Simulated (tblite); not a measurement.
**Run report: C$_{2}$H$_{12}$BN$_{2}$Si$_{2}$, geometry relaxation (part 1 of 2)**

System: C$_{2}$H$_{12}$BN$_{2}$Si$_{2}$, multiplicity 2.
Method: GFN2-xTB geometry optimisation, gas phase (tblite 0.8.0).

It belongs to a series of runs on one base structure; here: H removed from Si.

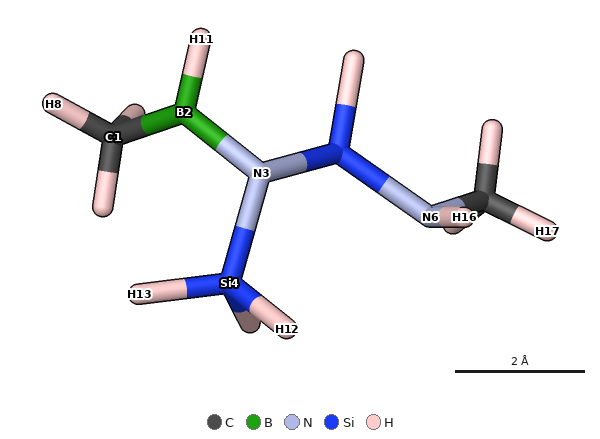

*The input geometry (stick view, seen at a tilt; atoms are numbered from 1 in the order of the input).*

## Summary

- outcome: converged
- total energy: −570.5725 eV
- hardware: 1 CPU thread, shared host
- wall time: 2 s
- peak memory: 0.18 GiB

## Input file
```
{"job": {"kind": "relax", "xc": "GFN2-xTB", "basis": "xTB"}, "charge": 0, "multiplicity": 2}
C     -2.547100     0.138500    -1.323400
B     -1.730700     1.222700    -0.505800
N     -0.715800     0.806800     0.592000
Si    -1.274900    -0.600900     1.513000
Si     0.782300     0.417200    -0.253400
N      2.082400    -0.163600     0.759200
C      3.202700    -0.580800    -0.071200
H     -3.496600     0.612400    -1.655100
H     -2.768000    -0.744300    -0.700700
H     -1.954400    -0.180300    -2.202000
H     -1.428200     2.198300    -1.102600
H     -0.706700    -0.451200     2.880600
H     -2.745800    -0.670600     1.557600
H     -0.679800    -1.864700     1.001900
H      1.162200     1.422500    -1.250800
H      2.368900     0.451100     1.553000
H      4.075200    -0.728500     0.607000
H      2.949500    -1.506300    -0.633900
H      3.414900     0.231100    -0.773000
```

The first line tells a small driver script what to run in tblite; the rest is the geometry in Å.

Command:
```bash
OMP_NUM_THREADS=1 python <driver script> task.json out
```

## Log
```
step      E/eV     max force
  0    -569.11901    2.767
  1    -569.38945    1.678
  2    -569.55443    1.699
  3    -569.62101    0.964
  4    -569.68748    0.484
  5    -569.71284    0.512
  6    -569.78095    0.682
  7    -569.81939    0.596
  8    -569.85677    0.487
  9    -569.88394    0.340
 10    -569.91309    0.424
 11    -569.94119    0.401
 12    -569.96743    0.307
 13    -569.99088    0.342
 14    -570.01384    0.340
 15    -570.03742    0.337
 16    -570.05838    0.307
 17    -570.07345    0.275
 18    -570.08421    0.255
 19    -570.09333    0.195
 20    -570.10190    0.242
 21    -570.10972    0.229
 22    -570.11637    0.219
 23    -570.12127    0.153
 24    -570.12510    0.154
 25    -570.12862    0.178
 26    -570.13214    0.178
 27    -570.13582    0.140
 28    -570.13929    0.124
 29    -570.14247    0.141
 30    -570.14613    0.192
 31    -570.15134    0.204
 32    -570.15842    0.225
 33    -570.16620    0.272
 34    -570.17252    0.180
 35    -570.17719    0.184
 36    -570.18209    0.206
 37    -570.18917    0.251
 38    -570.19848    0.260
 39    -570.20767    0.203
 40    -570.21621    0.243
 41    -570.22554    0.287
 42    -570.23400    0.282
 43    -570.24342    0.216
 44    -570.25156    0.203
 45    -570.26258    0.257
 46    -570.27274    0.286
 47    -570.28564    0.226
 48    -570.29699    0.211
 49    -570.30526    0.231
 50    -570.30855    0.214
 51    -570.31577    0.189
 52    -570.32100    0.177
 53    -570.33058    0.182
 54    -570.33868    0.205
 55    -570.35054    0.261
 56    -570.36053    0.286
 57    -570.37592    0.313
 58    -570.38467    0.302
 59    -570.39621    0.324
 60    -570.40678    0.197
 61    -570.41266    0.181
 62    -570.41402    0.188
 63    -570.41777    0.106
 64    -570.41992    0.118
 65    -570.42332    0.112
 66    -570.42590    0.113
 67    -570.42726    0.089
 68    -570.42828    0.086
 69    -570.42961    0.086
 70    -570.43128    0.122
 71    -570.43301    0.111
 72    -570.43447    0.072
 73    -570.43575    0.077
 74    -570.43701    0.090
 75    -570.43835    0.102
 76    -570.43960    0.095
 77    -570.44062    0.106
 78    -570.44158    0.095
 79    -570.44281    0.082
 80    -570.44414    0.072
 81    -570.44645    0.078
 82    -570.44846    0.085
 83    -570.45004    0.097
 84    -570.45154    0.092
 85    -570.45280    0.070
 86    -570.45360    0.069
 87    -570.45443    0.059
 88    -570.45520    0.069
 89    -570.45594    0.081
 90    -570.45709    0.074
 91    -570.45806    0.055
 92    -570.45858    0.041
 93    -570.45884    0.035
 94    -570.45914    0.045
 95    -570.45951    0.045
 96    -570.45985    0.036
 97    -570.46011    0.037
 98    -570.46040    0.034
 99    -570.46086    0.055
100    -570.46162    0.086
101    -570.46267    0.084
102    -570.46378    0.080
103    -570.46485    0.075
104    -570.46599    0.088
105    -570.46748    0.081
106    -570.46911    0.095
107    -570.47040    0.071
108    -570.47143    0.109
109    -570.47280    0.102
110    -570.47471    0.121
111    -570.47749    0.074
112    -570.47899    0.070
113    -570.47937    0.090
114    -570.48010    0.044
115    -570.48048    0.042
116    -570.48118    0.070
117    -570.48165    0.052
118    -570.48210    0.045
119    -570.48243    0.039
120    -570.48257    0.029
121    -570.48277    0.025
122    -570.48296    0.031
123    -570.48317    0.035
124    -570.48340    0.034
125    -570.48367    0.032
126    -570.48397    0.047
127    -570.48431    0.051
128    -570.48460    0.036
129    -570.48478    0.024
130    -570.48491    0.024
131    -570.48511    0.036
132    -570.48540    0.050
133    -570.48573    0.051
134    -570.48603    0.041
135    -570.48634    0.040
136    -570.48676    0.048
137    -570.48783    0.070
138    -570.48872    0.071
139    -570.48955    0.061
140    -570.49016    0.055
141    -570.49101    0.065
142    -570.49146    0.116
143    -570.49300    0.112
144    -570.49410    0.083
145    -570.49544    0.092
146    -570.49622    0.063
147    -570.49696    0.055
148    -570.49871    0.087
149    -570.49480    0.304
150    -570.50017    0.077
151    -570.50110    0.066
152    -570.49540    0.333
153    -570.50502    0.094
154    -570.50697    0.080
155    -570.50200    0.284
156    -570.51058    0.089
157    -570.51281    0.081
158    -570.51083    0.305
159    -570.51874    0.089
160    -570.52169    0.096
161    -570.52227    0.286
162    -570.52981    0.090
163    -570.53230    0.078
164    -570.53554    0.113
165    -570.53706    0.083
166    -570.53820    0.112
167    -570.54103    0.140
168    -570.54348    0.141
169    -570.54546    0.109
170    -570.54728    0.114
171    -570.54905    0.101
172    -570.55059    0.088
173    -570.55277    0.103
174    -570.55531    0.112
175    -570.55740    0.108
176    -570.55859    0.070
177    -570.55926    0.053
178    -570.55978    0.084
179    -570.56042    0.059
180    -570.56134    0.037
181    -570.56199    0.049
182    -570.56246    0.050
183    -570.56278    0.041
184    -570.56304    0.029
185    -570.56329    0.031
186    -570.56349    0.027
187    -570.56367    0.032
188    -570.56388    0.029
189    -570.56415    0.044
190    -570.56439    0.042
191    -570.56456    0.026
192    -570.56466    0.022
193    -570.56475    0.026
194    -570.56484    0.027
195    -570.56495    0.028
196    -570.56507    0.024
197    -570.56520    0.025
198    -570.56534    0.029
199    -570.56546    0.024
200    -570.56555    0.020
201    -570.56563    0.017
202    -570.56570    0.017
203    -570.56577    0.020
204    -570.56584    0.022
205    -570.56594    0.025
206    -570.56606    0.028
207    -570.56625    0.039
208    -570.56653    0.042
209    -570.56693    0.039
210    -570.56747    0.061
211    -570.56800    0.059
212    -570.56841    0.051
213    -570.56868    0.055
214    -570.56897    0.046
215    -570.56932    0.046
216    -570.56989    0.044
217    -570.57029    0.050
218    -570.57066    0.064
219    -570.57100    0.040
220    -570.57134    0.046
221    -570.57161    0.044
222    -570.57185    0.036
223    -570.57206    0.029
224    -570.57223    0.022
225    -570.57234    0.019
226    -570.57246    0.016
227    -570.57250    0.012
228    -570.57252    0.008
```

## Trajectory as extended XYZ (Å, eV, eV/Å), 12 of the 229 frames kept, from step=0 to step=228
```
19
Properties=species:S:1:pos:R:3:forces:R:3 step=0 energy=-569.11901
C    -2.5471    0.1385   -1.3234   -0.5580   0.3480   0.6090
B    -1.7307    1.2227   -0.5058    2.6060  -0.5670   0.4360
N    -0.7158    0.8068    0.5920   -1.9580  -0.4870  -1.8940
Si   -1.2749   -0.6009    1.5130    0.5870  -0.1060   0.7680
Si    0.7823    0.4172   -0.2534    0.1680  -0.3410   0.1300
N     2.0824   -0.1636    0.7592   -0.6390   0.6970   0.2550
C     3.2027   -0.5808   -0.0712    0.4920   0.1420   0.7290
H    -3.4966    0.6124   -1.6551    0.5340  -0.6330  -0.0770
H    -2.7680   -0.7443   -0.7007   -0.0680   0.2860  -0.6430
H    -1.9544   -0.1803   -2.2020   -0.4490   0.2580   0.4910
H    -1.4282    2.1983   -1.1026   -0.3700   0.1550   0.4960
H    -0.7067   -0.4512    2.8806   -0.2420   0.1200  -0.3200
H    -2.7458   -0.6706    1.5576    0.2180   0.0880   0.1040
H    -0.6798   -1.8647    1.0019   -0.3360   0.2370   0.0180
H     1.1622    1.4225   -1.2508   -0.0140   0.2900   0.1100
H     2.3689    0.4511    1.5530   -0.1550  -0.6720  -0.8330
H     4.0752   -0.7285    0.6070   -0.4690  -0.1640  -0.7300
H     2.9495   -1.5063   -0.6339    0.1930   0.7000   0.5470
H     3.4149    0.2311   -0.7730    0.4590  -0.3510  -0.1970
19
Properties=species:S:1:pos:R:3:forces:R:3 step=21 energy=-570.10972
C    -2.7115    0.1991   -1.3762   -0.1090  -0.0280  -0.0440
B    -1.6708    1.0561   -0.5756    0.0880  -0.0200   0.1070
N    -0.7084    0.3862    0.2473    0.0470  -0.0550  -0.0250
Si   -1.1876   -0.6903    1.5319    0.0580  -0.0030   0.0480
Si    0.8675    0.4009   -0.5076   -0.0070   0.0540  -0.1080
N     2.0960   -0.1120    0.5804   -0.0580   0.0450  -0.0050
C     3.3482   -0.5693    0.0199   -0.0010   0.0040   0.0730
H    -3.5989    0.7289   -1.6958   -0.1540   0.1300  -0.0340
H    -3.0192   -0.7006   -0.8527   -0.0230  -0.0590   0.0720
H    -2.2051   -0.1387   -2.2809    0.0200   0.0050  -0.0660
H    -1.5489    2.2157   -0.7304   -0.0360  -0.0240  -0.0830
H    -0.5329   -0.1801    2.7496    0.0070  -0.0820  -0.0710
H    -2.6450   -0.5519    1.7041    0.1450  -0.0220  -0.0350
H    -0.8349   -2.1013    1.2760   -0.0080   0.2290  -0.0090
H     1.0798    1.7333   -1.1308   -0.0300  -0.1560   0.1080
H     2.2437    0.4441    1.4141   -0.0260  -0.0070   0.0390
H     4.0502   -0.7906    0.8199    0.0630  -0.0370   0.0200
H     3.1632   -1.4826   -0.5439    0.0080   0.0460  -0.0330
H     3.8046    0.1624   -0.6566    0.0170  -0.0210   0.0460
19
Properties=species:S:1:pos:R:3:forces:R:3 step=41 energy=-570.22554
C    -2.9653    0.2486   -1.3423    0.0080  -0.0820   0.0330
B    -1.7071    0.9712   -0.7361    0.1180   0.0310   0.1570
N    -0.7143    0.3050    0.0415    0.0680   0.0130   0.0090
Si   -1.0048   -0.6916    1.4408   -0.0050   0.0030   0.0290
Si    0.9174    0.3612   -0.5919    0.1300  -0.1230   0.1660
N     2.0557   -0.1412    0.6057    0.1070   0.0410  -0.0290
C     3.3810   -0.5514    0.1929    0.0110   0.0220   0.0320
H    -3.8249    0.8958   -1.4942   -0.0180   0.0110   0.0790
H    -3.2797   -0.6496   -0.8213   -0.0490  -0.0180   0.1450
H    -2.6521   -0.0767   -2.3341   -0.0100  -0.0140  -0.1280
H    -1.4874    2.0816   -1.0460    0.0530   0.0990  -0.1400
H    -0.2259   -0.1796    2.5850   -0.0090   0.0240  -0.0870
H    -2.4131   -0.5273    1.8134    0.0160  -0.1200  -0.1130
H    -0.5493   -2.0495    1.1324   -0.1420  -0.0210   0.0490
H     1.1504    1.6762   -1.1959    0.0090   0.1070  -0.0160
H     2.1203    0.3347    1.5003   -0.2580   0.0490  -0.1160
H     3.9292   -0.9669    1.0404   -0.0700  -0.0470  -0.0520
H     3.2902   -1.3075   -0.5827    0.0070  -0.0250  -0.0040
H     3.9698    0.2762   -0.2155    0.0330   0.0480  -0.0170
19
Properties=species:S:1:pos:R:3:forces:R:3 step=62 energy=-570.41402
C    -3.1171    0.3303   -1.0820    0.0200  -0.0300   0.0800
B    -1.6231    0.8348   -1.0097    0.0170  -0.0590   0.0000
N    -0.6221    0.2487   -0.2053   -0.0220  -0.0480   0.0280
Si   -0.9268   -0.7293    1.2108    0.0200  -0.0800   0.1230
Si    1.0457    0.3651   -0.7614   -0.0420   0.1020  -0.0980
N     2.0554   -0.1062    0.5354    0.0160  -0.0180  -0.0870
C     3.4318   -0.4932    0.3895    0.0510   0.0430   0.0220
H    -3.8505    1.1146   -0.8979    0.0620   0.0110  -0.0460
H    -3.3366   -0.4959   -0.4127   -0.0500  -0.0050   0.0040
H    -3.2859   -0.0269   -2.0971   -0.0930   0.0340  -0.0470
H    -1.2805    1.6761   -1.7499   -0.0060   0.1150  -0.1280
H    -0.1713   -0.1610    2.3438   -0.0720  -0.0180  -0.0650
H    -2.3397   -0.6576    1.5697    0.0060  -0.0070   0.0330
H    -0.5007   -2.1039    0.9394   -0.0100   0.0190   0.0120
H     1.2537    1.7358   -1.2581    0.0170  -0.0120  -0.0150
H     1.8649    0.2840    1.4447    0.0210   0.0400   0.1830
H     3.7052   -1.1811    1.1873    0.0770  -0.1190   0.0280
H     3.5635   -0.9762   -0.5711   -0.0360  -0.1440  -0.0890
H     4.1241    0.3513    0.4172    0.0260   0.1750   0.0610
19
Properties=species:S:1:pos:R:3:forces:R:3 step=83 energy=-570.45004
C    -3.1592    0.4064   -1.0169    0.0140  -0.0080   0.0180
B    -1.6047    0.6490   -1.1656    0.0140  -0.0220   0.0150
N    -0.6207    0.1521   -0.2880    0.0230  -0.0310   0.0090
Si   -0.9379   -0.7820    1.1597    0.0300   0.0180  -0.0100
Si    1.0747    0.3510   -0.7625   -0.0400  -0.0020   0.0020
N     2.0919   -0.0526    0.5543   -0.0440  -0.0640  -0.0150
C     3.4750   -0.4345    0.4365   -0.0390   0.0380  -0.0150
H    -3.6380    1.3274   -0.6841   -0.0470  -0.0180  -0.0100
H    -3.4414   -0.3822   -0.3264    0.0100   0.0290   0.0310
H    -3.5995    0.1577   -1.9797   -0.0240   0.0600  -0.0730
H    -1.2354    1.2885   -2.0805    0.0160   0.0370  -0.0570
H    -0.2163   -0.1289    2.2591   -0.0020  -0.0210   0.0510
H    -2.3480   -0.7728    1.5331   -0.0030  -0.0070  -0.0060
H    -0.4664   -2.1423    0.9031    0.0170  -0.0290   0.0560
H     1.2502    1.7359   -1.2279   -0.0200   0.0120  -0.0230
H     1.8587    0.2525    1.4885   -0.0020   0.0000   0.0210
H     3.7106   -1.2347    1.1439    0.0370   0.0550  -0.0260
H     3.6506   -0.7928   -0.5744    0.0190  -0.0140   0.0050
H     4.1457    0.4116    0.6202    0.0420  -0.0320   0.0260
```

Hardware used: one thread of Arm Neoverse V1. The machine was shared with other jobs.
